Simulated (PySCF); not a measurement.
# Run report: ZnBrF, single-point calculation

- system: ZnBrF, SMILES [F][Zn][Br]
- method: B3LYP/6-31G*, RKS (PySCF 2.14.0)

The geometry was optimised with PBE0-D4/def2-TZVP.

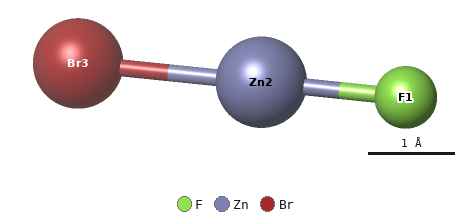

**Figure 1.** The structure (ball-and-stick view, seen at a tilt; atoms are numbered from 1 in the order of the input). Sticks mark near contacts. Bond lengths as drawn: Br–Zn 2.21 Å and F–Zn 1.74 Å.

## Input (input.py)
```python
# [F][Zn][Br]
from pyscf import gto, dft

system = gto.M(
    atom='mol.xyz',
    max_memory=1860,
    charge=0,
    verbose=3,
    basis='6-31g*',
)

myscf = dft.RKS(system)
myscf.xc = 'b3lyp'
myscf.grids.level = 5
myscf.conv_tol = 1e-10
myscf.kernel()
if not myscf.converged:
    myscf = myscf.newton().run(myscf.mo_coeff, myscf.mo_occ)

etot = myscf.e_tot
print(f'total energy: {etot:.8f} hartree')
```

## File mol.xyz
```
3
BrFZn
F     -1.520606     0.798476    -0.767184
Zn    -0.116727     0.034364    -0.073452
Br     1.666919    -0.929968     0.805824
```

Run on 1 thread of Intel Xeon (Granite Rapids), 32 GiB of memory available, shared host.

Launched with:
```bash
OMP_NUM_THREADS=1 python input.py
```

## What the program printed
```
[file] SyntaxWarning: invalid escape sequence '\W'
  S = {(paw_set(r)[0], bool(re.search(r"spin_orbit\W+true|paw_fr", str((r.get("files") or {}).get("input") or "")) or re.search("(?i)spin.orbit\W+(value\W+)?(true|yes)|value\W+spin-orbit", json.dumps(r.get("inputs"), default=str)))) for r in records}
converged SCF energy = -4452.91084993558
total energy: -4452.91084994 hartree
```

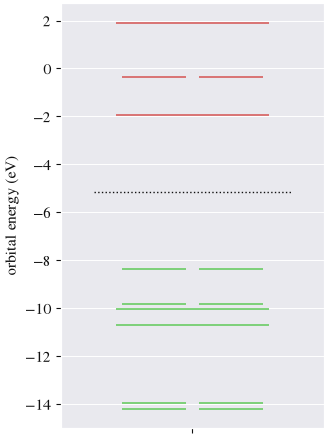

**Figure 2.** Orbital energies near the frontier; the dotted line parts filled from empty levels, and levels within 0.02 eV of each other stand side by side. Highest filled −8.38 eV, lowest empty −1.96 eV, 6.42 eV apart.

## Key numbers

| quantity | value |
| --- | --- |
| outcome | converged |
| total energy | −4452.910850 hartree |
| basis functions | 80 |
| HOMO | −8.38 eV |
| LUMO | −1.96 eV |
| dipole moment | 0.29 D |
| wall time | 7.2 s |
| peak memory | 0.42 GiB |
